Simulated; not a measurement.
# Ligand exchange: CBrF3 + C2H6OSn → CHF3O + C2H5BrSn

Species: CBrF3 (bromofluoroform) `FC(F)(F)Br`, singlet; C2H6OSn `C[CH2][Sn][OH]`, singlet; CHF3O `OC(F)(F)F`, singlet; C2H5BrSn `C[CH2][Sn][Br]`, singlet. The partners trade Br for OH: C–Br and Sn–OH bonds give way to C–OH and Sn–Br.

Shapes, held fixed at every level: PBE0-D4/def2-TZVP. Flexible molecules stand in one conformer, not always the lowest. Programs: an electronic-structure code. The zero-point and thermal change to 298 K, harmonic and unscaled (PBE0-D4/def2-TZVP), is +6.0 kJ/mol.

```csv
level,kind,ΔH(298 K) (kJ/mol),less CCSD(T)/def2-TZVPP
HF/def2-TZVPP,Hartree–Fock,-182.4,-47.2
PBE-D4/def2-TZVPP,GGA,-121.3,+13.9
B3LYP-D4/def2-TZVPP,global hybrid,-132.9,+2.3
r2SCAN0-D4/def2-TZVPP,global hybrid,-149.6,-14.4
wB97M-V/def2-TZVPP,range-separated hybrid,-135.9,-0.7
CCSD(T)/def2-SVP,coupled cluster or CI,-170.2,-35.0
CCSD/def2-TZVPP,coupled cluster or CI,-142.3,-7.1
CCSD(T)/def2-TZVPP,coupled cluster or CI,-135.2,0.0
```

The highest level, CCSD(T)/def2-TZVPP, gives ΔH(298 K) = -135.2 kJ/mol; the levels span -182.4 to -121.3. The column of differences is taken from that level and isn't an error. No measured value is set beside it here. For atoms past krypton def2 sets carry core potentials with scalar relativity. Relativity is left out for Br unless named. Correlated rows may include outer-core shells of Br, Sn, which these sets cover unevenly.

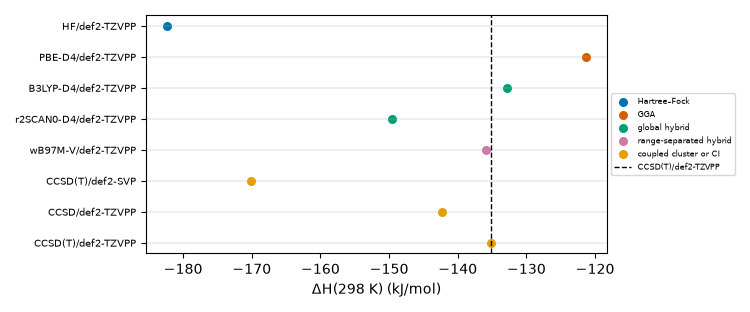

The values of the table, level by level.

Time and hardware: 28 timed runs behind this (inputs of 5 to 10 atoms) took 1.1 to 80 s of wall time each (median 5.5 s), on 2 to 4 threads of various AMD EPYC, Arm Neoverse and Intel Xeon processors (where recorded), plus one NVIDIA H100 GPU for 2 of the runs. Some hosts and some GPUs were shared, so the times are rough. The program was a development build.
